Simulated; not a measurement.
**MnCl₂: single-point calculation**

System: MnCl₂ (3 atoms in the cell).
Method: DFT PBE, scalar-relativistic, plane waves, PAW, spin-polarised.

The structure was made by swapping elements on the sites of another compound; it need not be a known phase. It belongs to a series of runs on one base structure; here: 3R molybdenite type (R3m, No. 160). Figures and captions count atoms from 1; the log counts them from 0 in places.

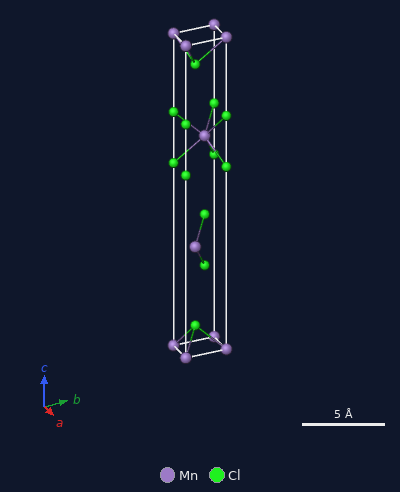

**Figure 1.** The structure as given in the input (ball-and-stick view of the cell 3 times as large as that of the calculation, set on its symmetry axes, seen slightly off an axis). Near neighbours in the crystal (not all of them lie inside the picture): Mn has 6 Cl at 2.55 Å; Cl has 3 Mn at 2.55 Å.

**Key numbers**

```csv
quantity,value
outcome,converged
space group (tolerance 0.01 Å),R3m (160)
electrons treated,29
free energy,−6060.5536 eV
Fermi energy,5.714 eV
gap on the k-point mesh,1.37 eV
net moment of the cell,5.00 μB
integrated absolute moment,5.00 μB
pressure,2.46 GPa
largest force (length of the vector),0.311 eV/Å
hardware,"1 thread of Arm Neoverse V1, 24 GiB of memory available, shared host"
wall time,17 s
peak memory,0.38 GiB
```

**Remarks**

Semilocal DFT without U tends to delocalise the d electrons of such compounds and to underestimate the gap.

**Input**
```yaml
crystal:
  lattice:
    - [1.703293196, 0.9833967852, 6.5948934384]
    - [-1.703293196, 0.9833967852, 6.5948934384]
    - [0.0, -1.9667935704, 6.5948934384]
  atoms:
    - { symbol: Mn, position: [0.0, 0.0, 0.0], spin: 4.0 }
    - { symbol: Cl, position: [0.7484, 0.7484, 0.7484] }
    - { symbol: Cl, position: [0.5849, 0.5849, 0.5849] }
basis:
  ecutwfc: 420
kpoints:
  mp_grid: { grid: [6, 6, 6] }
hamiltonian:
  xc: pbe
scf:
  occupations: { method: gaussian, width: 0.1 }
  lower_state_search: "off"
output:
  forces: true
  stress: true
  eigenvalues: true
  populations: true
magnetization:
  spin_polarized: true
```

Run as:
```bash
dft run input.yaml --threads 1 --pin off --max-ram 2560MiB --backend cpu --events-out ev --progress --plain --runs-dir out
```

**What the program printed**
```
basis.fft_grid_basis auto: the FFT boxes are laid along the combinations [[1, 0, -1], [0, 1, -1], [0, 0, 1]] of the cell's own vectors, 3.407, 3.407 and 6.882 Å long. The dense box has 24×24×48 points. Along the cell's own vectors, as sized, it would have 48×48×48, 4.00 times as many. Of the 6 symmetry operations that the crystal satisfies within crystal.symmetry.tolerance (time reversal apart; of a slab, those that keep its plane) the dense box along the cell's own vectors carries 6, and the one as laid loses 4 of those. basis.fft_grid_basis: typed keeps the cell's own vectors: state it where this run's energies or levels are differenced outside the engine with another run's, or held beside a run that keeps those vectors.
Engine: dft, aarch64-unknown-linux-gnu
Pseudopotentials: kind: paw
Pseudopotential: Mn, paw, valence charge 15, recommended cutoff 420 eV (normal), Mn.paw
Pseudopotential: Cl, paw, valence charge 7, recommended cutoff 420 eV (normal), Cl.paw
Functional definition: PBE
  parameter kappa = 0.804
  parameter beta = 0.06672455060314922
  exchange = pbe_x(kappa = kappa, mu = beta*pi^2/3)
  correlation = pbe_c(beta = beta)
Crystal: 3 atoms, lattice volume = 66.279 Å³
Basis set: ecut = 420 eV, 1295 PW (Γ), FFT grids on a1−a3, a2−a3, a3, exchange–correlation on 48×48×96 points (8 copies of the dense FFT grid, shifted against one another)
Bands: 21, of which v1, the nominal top of the filled ones, is band 15 counted from 1 (14 counted from 0)
Symmetry: 6 space group operations
Space group: R3m (ITA 160), of the structure as read, at distance tolerance 4.0e-5 Å
Magnetic group: BNS 160.65 (UNI 1295), of the structure as read, at distance tolerance 4.0e-5 Å
k-points: 32 of 216 (time reversal used)
Non-local potential: Mn, projectors of the file, l = 0: 3, l = 1: 2, l = 2: 3, l = 3: 1
Non-local potential: Cl, projectors of the file, l = 0: 2, l = 1: 2, l = 2: 2
PAW form: soft (Blöchl's): semilocal exchange-correlation on the pseudo side does not see the compensation charge
PAW one-centre angular grid: Mn, 590 points (default); XC on 64 Gauss nodes
PAW one-centre angular grid: Cl, 110 points (default); XC on 64 Gauss nodes
Initial density: superposition of atomic densities (chi_scale 0.1, normalization cell, long waves kept (reshape's long-wave potential 0.52 eV rms))
Starting moments: Σ|m| = 4 μB on 1 of 3 sites
Initial wavefunctions: pseudopotential atomic-orbital guess
Functional: x = pbe(κ = 0.804, μ = 0.2195149727645171), c = pbe(β = 0.06672455060314922)
SCF iter   1: F=—  HF=-6080.084218 eV  |F-HF|=—  |Δ(HF+E_count)|=         —  Δρ=4.07e-1 (↑1.27e-1 ↓4.07e-1)  dr2=2.70e2  dr2_m=1.36e1  M=0.484 μB ∫|m|=0.552 μB  β_m=0.30  ethr=3.10e-3  ⟨swp⟩=5.7  Hψ=6157  notcnv=0
preconditioner: auto → Kerker (q_TF=auto, 2.377 Å⁻¹)  [metal: Δε(μ)=0.017 eV  Ē_g=10.827 eV  σ=0.100 eV  W_gap=0.09  n_scr=16 (ndim 8)  ℏωp=20.9 eV  f_vac=0.087  D(μ)=2.55/eV (n_scr^D=22)]
spin=Collinear: Kerker preconditioning applied to the charge; magnetization (m = ρ↑ − ρ↓) channel mixes plain (no charge-response kernel on spin).
SCF iter   2: F=—  HF=-6064.580469 eV  |F-HF|=—  |Δ(HF+E_count)|=    1.55e1  Δρ=9.76e-2 (↑9.76e-2 ↓8.69e-2)  dr2=1.48e1  dr2_m=1.03e-1  M=4.445 μB ∫|m|=4.445 μB  β_m=0.30  ethr=3.10e-3  ⟨swp⟩=4.2  Hψ=4468  notcnv=0  defer=114
SCF iter   3: F=—  HF=-6061.301384 eV  |F-HF|=—  |Δ(HF+E_count)|=    3.28e0  Δρ=6.60e-2 (↑2.66e-2 ↓6.60e-2)  dr2=3.29e0  dr2_m=6.13e-1  M=5.000 μB ∫|m|=5.000 μB  β_m=0.30  ethr=3.10e-3  ⟨swp⟩=3.9  Hψ=3487  notcnv=0  defer=104
Mixer restart at iter 3: flushing history
spin-set hold released at iteration 3 (the charge has settled, or the pull on large starting moments outlasts its swing): the magnetisation degrees of freedom join the quasi-Newton model from the next iteration; the mixer history was flushed
SCF iter   4: F=—  HF=-6060.727133 eV  |F-HF|=—  |Δ(HF+E_count)|=   5.74e-1  Δρ=4.04e-2 (↑2.24e-2 ↓4.04e-2)  dr2=1.31e0  dr2_m=4.84e-1  M=5.000 μB ∫|m|=5.000 μB  β_m=0.46  ethr=3.10e-3  ⟨swp⟩=2.2  Hψ=3011  notcnv=0  defer=117
SCF iter   5: F=—  HF=-6060.648003 eV  |F-HF|=—  |Δ(HF+E_count)|=   7.91e-2  Δρ=1.52e-2 (↑1.22e-2 ↓1.52e-2)  dr2=5.55e-1  dr2_m=8.98e-2  M=5.000 μB ∫|m|=5.001 μB  β_m=0.65  ethr=3.10e-3  ⟨swp⟩=2.6  Hψ=2218  notcnv=0  defer=117
SCF iter   6: F=—  HF=-6060.566542 eV  |F-HF|=—  |Δ(HF+E_count)|=   8.15e-2  Δρ=3.09e-3 (↑2.97e-3 ↓3.09e-3)  dr2=1.27e-1  dr2_m=5.15e-4  M=5.000 μB ∫|m|=5.002 μB  β_m=0.83  ethr=1.91e-3  ⟨swp⟩=2.7  Hψ=2104  notcnv=0  defer=117
SCF iter   7: F=—  HF=-6060.549643 eV  |F-HF|=—  |Δ(HF+E_count)|=   1.69e-2  Δρ=2.10e-3 (↑1.21e-3 ↓2.10e-3)  dr2=1.76e-2  dr2_m=2.29e-4  M=5.000 μB ∫|m|=5.002 μB  β_m=0.91  ethr=4.37e-4  ⟨swp⟩=2.1  Hψ=1993  notcnv=0  defer=117
SCF iter   8: F=—  HF=-6060.552596 eV  |F-HF|=—  |Δ(HF+E_count)|=   2.95e-3  Δρ=5.02e-4 (↑4.13e-4 ↓5.02e-4)  dr2=6.28e-4  dr2_m=2.98e-5  M=5.000 μB ∫|m|=5.001 μB  β_m=0.96  ethr=6.06e-5  ⟨swp⟩=2.0  Hψ=2018  notcnv=0  defer=116
SCF iter   9: F=—  HF=-6060.553439 eV  |F-HF|=—  |Δ(HF+E_count)|=   8.42e-4  Δρ=2.48e-4 (↑2.48e-4 ↓1.99e-4)  dr2=1.66e-4  dr2_m=1.60e-6  M=5.000 μB ∫|m|=5.001 μB  β_m=0.98  ethr=2.17e-6  ⟨swp⟩=2.2  Hψ=1891  notcnv=0  defer=116
SCF iter  10: F=—  HF=-6060.553629 eV  |F-HF|=—  |Δ(HF+E_count)|=   1.90e-4  Δρ=8.30e-5 (↑8.30e-5 ↓4.97e-5)  dr2=7.96e-6  dr2_m=4.83e-7  M=5.000 μB ∫|m|=5.001 μB  β_m=0.99  ethr=5.71e-7  ⟨swp⟩=2.2  Hψ=1897  notcnv=0  defer=116
SCF iter  11: F=—  HF=-6060.553623 eV  |F-HF|=—  |Δ(HF+E_count)|=   5.53e-6  Δρ=2.16e-5 (↑2.16e-5 ↓1.76e-5)  dr2=7.82e-7  dr2_m=1.78e-8  M=5.000 μB ∫|m|=5.001 μB  β_m=0.99  ethr=2.75e-8  ⟨swp⟩=2.1  Hψ=1940  notcnv=0  defer=116
iter 12 met the thresholds in force, and the SCF goes on: an eigenvalue changes by 0.95 meV, over its tolerance of 0.50 meV (output.eigenvalues, Limitations)
SCF iter  12: F=-6060.553624 eV  HF=-6060.553624 eV  |F-HF|=2.35e-8  |Δ(HF+E_count)|=   5.01e-7  Δρ=4.50e-6 (↑3.96e-6 ↓4.50e-6)  dr2=4.28e-8  dr2_m=4.70e-10  M=5.000 μB ∫|m|=5.001 μB  β_m=1.00  ethr=3.45e-10  ⟨swp⟩=7.9  Hψ=8084  notcnv=0
iter 13 met the thresholds in force, and the SCF goes on: an eigenvalue changes by 0.09 meV, over its tolerance of 0.06 meV (output.eigenvalues, Limitations)
SCF iter  13: F=-6060.553624 eV  HF=-6060.553624 eV  |F-HF|=3.25e-9  |Δ(HF+E_count)|=   4.05e-8  Δρ=1.07e-6 (↑1.07e-6 ↓8.29e-7)  dr2=2.65e-9  dr2_m=5.33e-11  M=5.000 μB ∫|m|=5.001 μB  β_m=1.00  ethr=1.48e-10  ⟨swp⟩=2.4  Hψ=4386  notcnv=0
Mixer restart at iter 13: flushing history
SCF iter  14: F=-6060.553624 eV  HF=-6060.553624 eV  |F-HF|=8.62e-9  |Δ(HF+E_count)|=   6.25e-9  Δρ=1.82e-6 (↑1.82e-6 ↓1.40e-6)  dr2=8.61e-9  dr2_m=8.30e-11  M=5.000 μB ∫|m|=5.001 μB  ethr=9.14e-12  ⟨swp⟩=1.4  Hψ=3987  notcnv=0
SCF 1 converged in 14 iterations: F = -6060.553624 eV  dr2 = 8.61e-9
  greatest PAW one-centre occupation: 1.004 electrons in one spin orbital (limit 2), on the Mn atom at site 0 (counted from 0), in its partial waves of l = 1
```

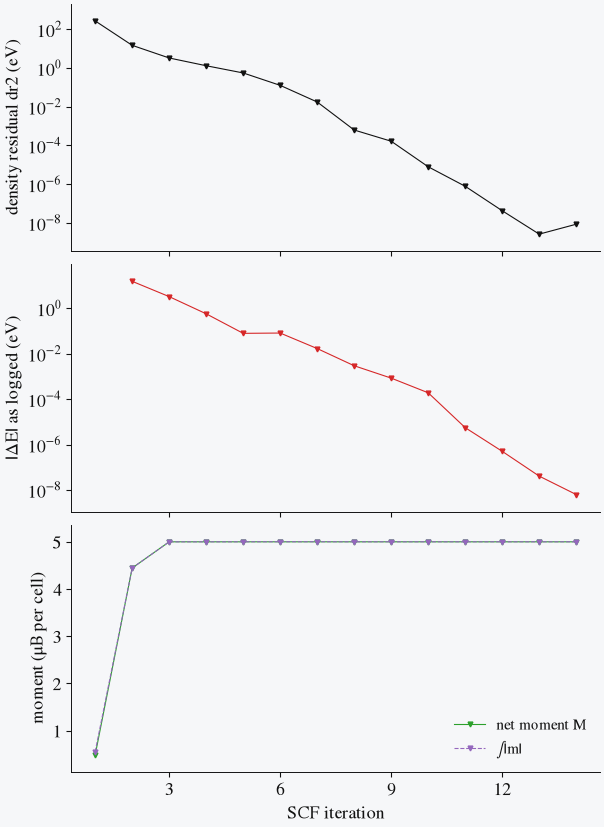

**Figure 2.** Convergence of the self-consistent field: density residual dr2, size of the energy change and magnetic moment against the SCF iteration. The residual comes down, with one marked jump up, by a factor of about 3, at step 14. The net moment goes from 0.5 to 5.0 μB per cell.

```
SCF converged after 14 iterations
an eigenvalue changed by more than its tolerance at an iteration that met the thresholds in force, so the SCF went on 2 times, its first undamped step at iteration 13: the last check found none over its tolerance
Magnetization: 5.0000 μB (17.0000 up, 12.0000 down)
Absolute magnetization: 5.0015 μB (∫|ρ↑−ρ↓|, with the PAW one-centre terms)
Spin contamination: 0.0063 ħ² per cell (⟨S²⟩ above its minimum at these occupations)
Per-site moments (μB) at R_I (Å): [(4.3200394351218705, 1.0503116318263628), (0.1396979787324716, 1.0503116318263628), (0.13959114595878402, 1.0504844218203864)]
Free energy (F): -6060.553624 eV
Harris-Foulkes:  -6060.553624 eV  (|F-HF|=8.62e-9)
Internal energy: -6060.553624 eV  (E = F + TS)
E sigma→0 (E₀):  -6060.553624 eV
Fermi energy:    5.713784 eV
--- Per-component energies (eV) ---
  E_band       = -398.123643
  E_kinetic    = 621.536413
  E_local      = -3786.611320  (includes V_loc(G=0)·N_el)
  E_nonlocal   = 311.201362
  E_hartree    = 1572.754661
  E_xc         = -324.716979
  E_vxc        = -385.221034  (∫ρ·V_xc dr)
  E_paw        = -2626.607335  (= ΣΔE_a)
  E_vpaw       = -304.532274  (= ΣTr[D̂ρ^β])
  E_aug_tail   = 0.000169  (compensation charges beyond the density's cutoff)
  E_ewald      = -1828.110596
  E_smearing   = -0.000000  (= −TS)
  E_closure    = 0.000000  (closes the sum)
  Σ components = -6060.553624   (vs F -6060.553624, Δ=0.00e0)
--- Forces (eV/Å), atoms counted from 1 ---
  atom   1  Mn     0.00000000     0.00000000    -0.00323623
  atom   2  Cl    -0.00000000     0.00000000    -0.30809271
  atom   3  Cl     0.00000000    -0.00000000     0.31132647
  max |Σ_I F_I| component: 2.47e-6 eV/Å
--- Stress (GPa, compression-positive) ---
        4.424778       0.000000       0.000000
        0.000000       4.424778       0.000000
        0.000000       0.000000      -1.481405
  P = ⅓ Tr σ = 2.4561 GPa (24.561 kbar)
--- Band table (eV; the first three rows and the last of 64) ---
  k-point 0 ↑: bands = ["-75.8031", "-44.5941", "-44.5941", "-44.4798", "-10.4823", "-9.8471", "-0.5785", "1.9019", "1.9019", "2.4180", "2.4180", "2.9509", "3.1749", "4.5850", "4.5850", "4.6119", "4.6119", "8.0702", "12.0748", "13.7758", "14.9501"]
  k-point 1 ↑: bands = ["-75.8028", "-44.5983", "-44.5952", "-44.4792", "-10.3016", "-9.7249", "-0.2873", "1.3696", "1.9464", "2.0311", "2.1806", "2.8621", "3.0515", "4.1253", "4.3485", "4.4489", "4.7329", "8.9730", "12.9541", "13.2146", "14.0322"]
  k-point 2 ↑: bands = ["-75.8022", "-44.6068", "-44.5974", "-44.4781", "-9.9028", "-9.4608", "0.1384", "0.4308", "1.0175", "1.7863", "2.3349", "2.4296", "2.8598", "3.8739", "3.8833", "4.7463", "4.8972", "9.7012", "11.0028", "13.0489", "14.0929"]
  k-point 31 ↓: bands = ["-70.9801", "-39.8678", "-39.8678", "-39.7365", "-10.1843", "-9.7833", "0.5206", "2.1781", "3.1986", "3.1986", "3.6086", "3.6086", "7.1097", "7.5098", "7.5098", "7.6885", "7.6885", "9.8412", "11.9375", "15.0966", "15.1137"]
--- Löwdin populations: 3 sites ---
  site symbol       q [e]    m [muB]
     0     Mn     13.9084     4.5933
     1     Cl      7.4599     0.1875
     2     Cl      7.4600     0.1873
  spilling = 0.005921 (of n_electrons = 29.000000)
```

**File populations.tsv**
```
# site	symbol	l	j	q_up	q_dn
# orbitals = lowdin
# n_electrons = 29.000000
# spilling = 0.005921
0	Mn	0_3S	-	0.999872	0.999903
0	Mn	0_4S	-	0.278505	0.231099
0	Mn	1_3P	-	2.999777	2.999413
0	Mn	2_3D	-	4.972696	0.427178
1	Cl	0_3S	-	0.975126	0.964566
1	Cl	1_3P	-	2.848539	2.671623
2	Cl	0_3S	-	0.975144	0.964599
2	Cl	1_3P	-	2.848496	2.671747
```

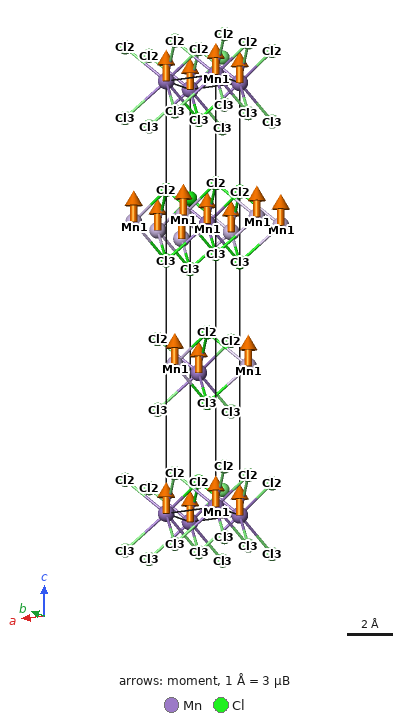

**Figure 3.** Magnetic moments of the sites as orange arrows (ball-and-stick view of the cell 3 times as large as that of the calculation, set on its symmetry axes, seen at an oblique angle; neighbours outside the cell are drawn fainter; atoms are numbered from 1 in the order of the input); small moments hardly show. The run is collinear, so the axis drawn is arbitrary. Site moments: Mn1 (4.32 μB); Cl2, Cl3 (0.14 μB). They are counted near the atoms and needn't add up to the moment of the cell.

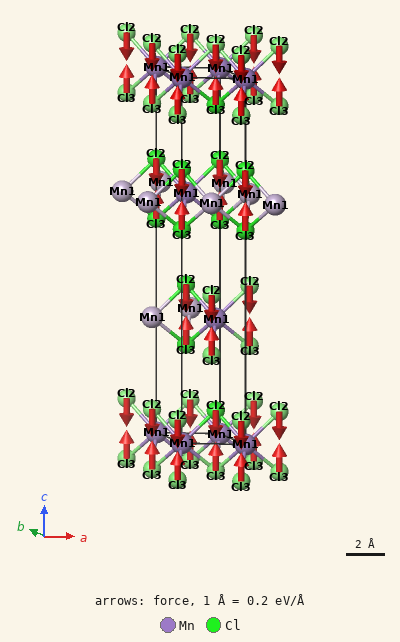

**Figure 4.** Forces on the atoms as red arrows (ball-and-stick view of the cell 3 times as large as that of the calculation, set on its symmetry axes, seen slightly off an axis; neighbours outside the cell are drawn fainter; atoms are numbered from 1 in the order of the input); the smallest are left out. The largest act on Cl2, Cl3 (0.31 eV/Å). The geometry is not a stationary point of this energy.
